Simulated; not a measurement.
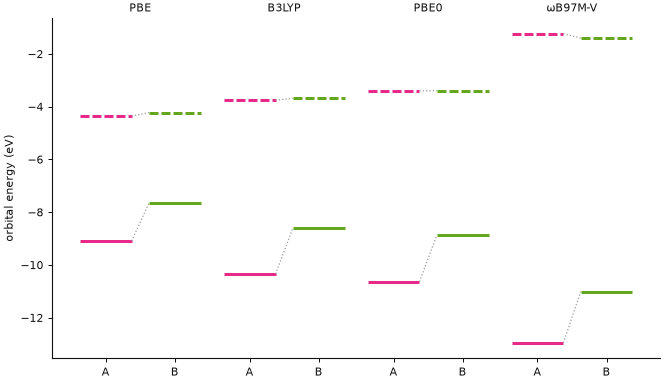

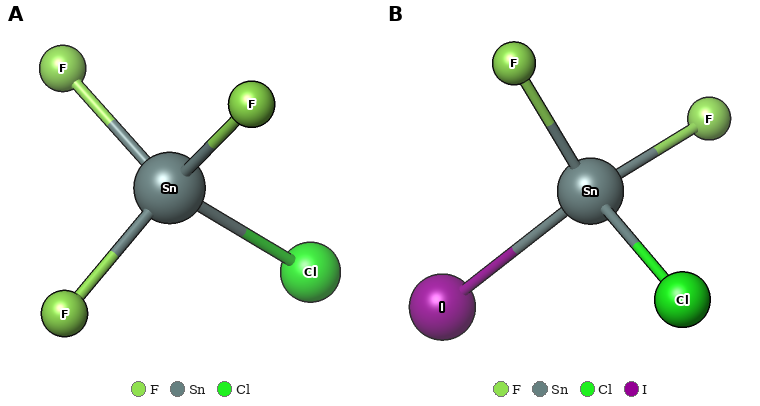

One change: A, SnClF₃ (SMILES [F][Sn]([F])([F])[Cl]), becomes B, SnIClF₂ (SMILES [F][Sn]([F])([Cl])[I]). F on Sn is replaced by I. HOMO (solid) and LUMO (dashed) computed in def2-TZVPP at PBE0-D4/def2-TZVP geometries, both minima by their frequencies, gas phase.

What does the change do to HOMO and LUMO?

Answer. PBE: the HOMO rises by 1.43 eV, the LUMO rises by 0.13 eV, and the separation goes from 4.73 to 3.43 eV. B3LYP: the HOMO rises by 1.73 eV, the LUMO rises by 0.07 eV, and the separation goes from 6.58 to 4.93 eV. PBE0: the HOMO rises by 1.76 eV, the LUMO hardly moves, and the separation goes from 7.24 to 5.48 eV. ωB97M-V: the HOMO rises by 1.93 eV, the LUMO falls by 0.16 eV, and the separation goes from 11.72 to 9.62 eV.

Do the functionals agree on the effect?

Answer. Not on every direction; the HOMO shift lies between 1.43 and 1.93 eV and the LUMO shift between −0.16 and 0.13 eV, while the separations themselves differ by up to 7.0 eV between functionals.

Known limits of this run: core potentials past krypton; spin-orbit coupling is left out, and with Sn and I it can shift these values.
